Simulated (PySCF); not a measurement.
C₄H₁₁BOSi (SMILES CC#C[BH2-][O+](C)[SiH3])

Input

```
{"job": {"kind": "nmr", "xc": "PBE0", "basis": "pcSseg-1"}, "charge": 0, "multiplicity": 1}
C      3.526903    -0.179749    -0.592905
C      2.181900    -0.248461    -0.049273
C      1.073322    -0.311140     0.416933
B     -0.355408    -0.363572     0.993927
O     -1.360545     0.114580    -0.267500
C     -1.078177     1.413655    -0.725163
Si    -2.593644    -0.878034    -0.743746
H      3.936687    -1.182714    -0.719688
H      4.176954     0.381142     0.080338
H      3.516457     0.318929    -1.563831
H     -0.747614    -1.461987     1.236209
H     -0.572904     0.438149     1.847723
H     -1.304857     2.135932     0.062378
H     -1.665698     1.644403    -1.613589
H     -0.013119     1.471231    -0.957530
H     -1.990060    -2.132518    -1.168494
H     -3.194762    -0.156554    -1.869981
H     -3.544193    -0.996975     0.357775
```

Run with:

```sh
OMP_NUM_THREADS=1 python probes_run.py task.json out
```

Geometry: GFN2-xTB.

All numbers below come from PBE0/pcSseg-1, SCF density, gas phase, non-relativistic (PySCF 2.14.0).

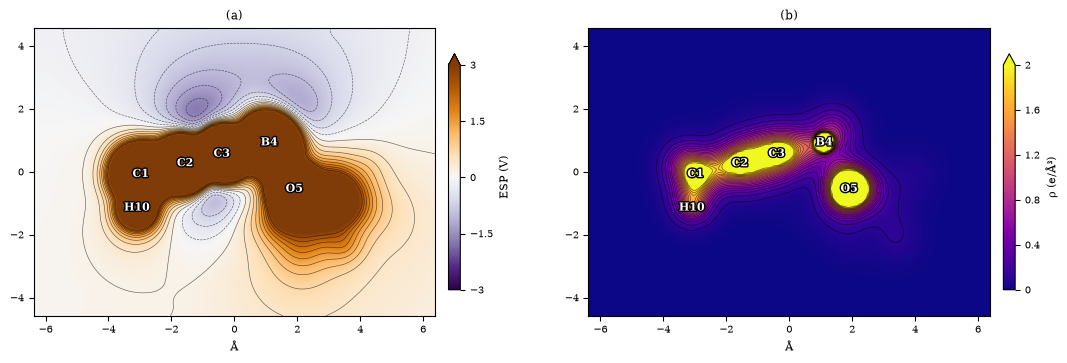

Figure 1. (a) electrostatic potential; (b) electron density on the plane of atoms C3, B4 and O5.

Q: Interpret the plot.

A:
- The plane passes through C, B, O and H nuclei.
- C–C (1.20 Å): ρ at the midpoint is about 2.7 e/Å³.
- C–B (1.54 Å): ρ is about 1.4 e/Å³ halfway.
- B–O (1.68 Å): ρ at the midpoint is about 0.89 e/Å³.
- C–H (1.09 Å): the density is about 2 e/Å³ at the midpoint.
- In this plane, outside the dense part of the molecule, the potential is most negative (−1.7 V) near C3.

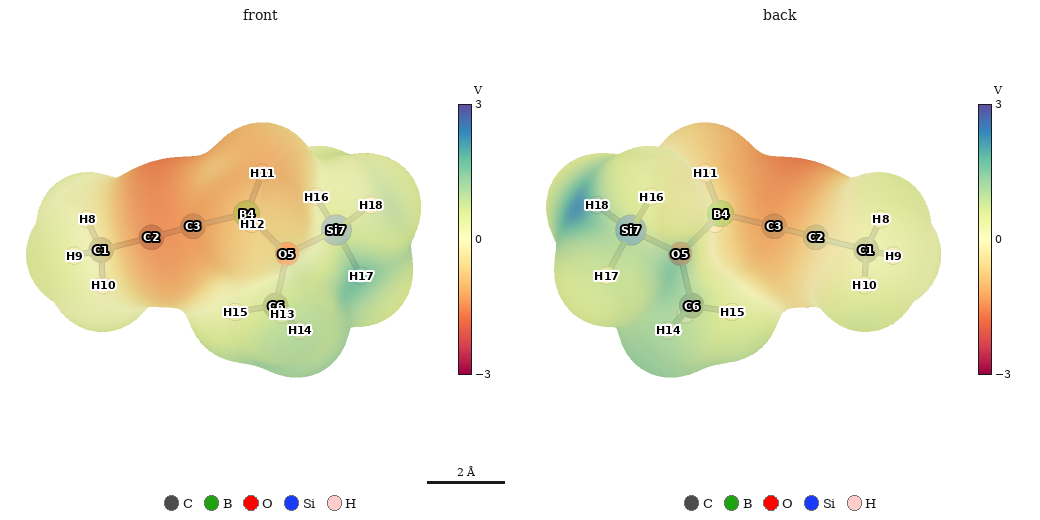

Figure 2. The molecular electrostatic potential painted on the density surface at 0.002 e/bohr³, seen from the front and from behind; the colour scale runs from red (negative) to blue (positive).

Q: Describe the electrostatic potential map.

A: The most negative region (about −1.6 V, or −37 kcal/mol for a unit charge) lies over C2 and C3, the most positive (about +2.2 V, or +51 kcal/mol for a unit charge) over Si7.

Cost: the PBE0/pcSseg-1 NMR shielding run behind this (18 atoms in its input) needed 60 s (wall time) on one thread of Arm Neoverse N1, with a peak memory of 0.82 GiB. The host was shared with other jobs, which can slow a run.
